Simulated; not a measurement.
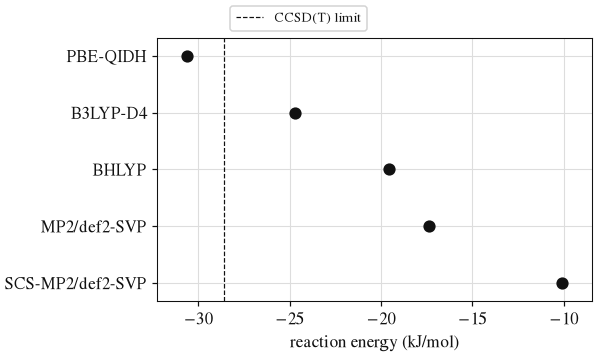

Electronic reaction energy of GeSiH₆O₂ (O[SiH2][O][GeH3]) + GeH₄Se ([GeH3][SeH]) → Ge₂H₆Se ([GeH3][Se][GeH3]) + SiH₄O₂ (O[SiH2]O) (SMILES in brackets) at several levels (functionals in def2-TZVPP unless a basis is named), isolated molecules at PBE0-D4 triple-zeta geometries, minima by their frequencies, no zero-point or thermal terms. The line is frozen-core CCSD(T) at the basis limit (MP2 extrapolated from triple and quadruple zeta, plus CCSD(T) less MP2 in a smaller set). PBE-QIDH holds a correlation term that converges slowly with the basis, so part of the distance to the limit is basis error. No dispersion term is added to PBE-QIDH and BHLYP. The distance of MP2/def2-SVP and SCS-MP2/def2-SVP to the limit includes basis error. The limit lies 5.5 kJ/mol from CCSD(T)/def2-TZVPP, so the line itself is uncertain by a part of that.

What do zero-point energy and temperature add?

Zero-point change 6.9 kJ/mol; at 298.15 K and 1 bar the CCSD(T) limit plus thermal terms gives an enthalpy of reaction of −21.5 and a free energy of −17.0 kJ/mol (harmonic PBE0-D4 modes, ideal gas).

Give the values.

| level | kJ/mol | less CCSD(T) limit |
| --- | --- | --- |
| PBE-QIDH | −30.6 | −2.0 |
| B3LYP-D4 | −24.7 | 3.9 |
| BHLYP | −19.6 | 9.0 |
| MP2/def2-SVP | −17.4 | 11.2 |
| SCS-MP2/def2-SVP | −10.1 | 18.5 |
| CCSD(T) limit | −28.6 | 0.0 |

Known limits of this run: no scalar relativity up to krypton; outer-core shells are correlated without core-valence functions, which makes the correlated values less sure; one conformer of each flexible molecule.
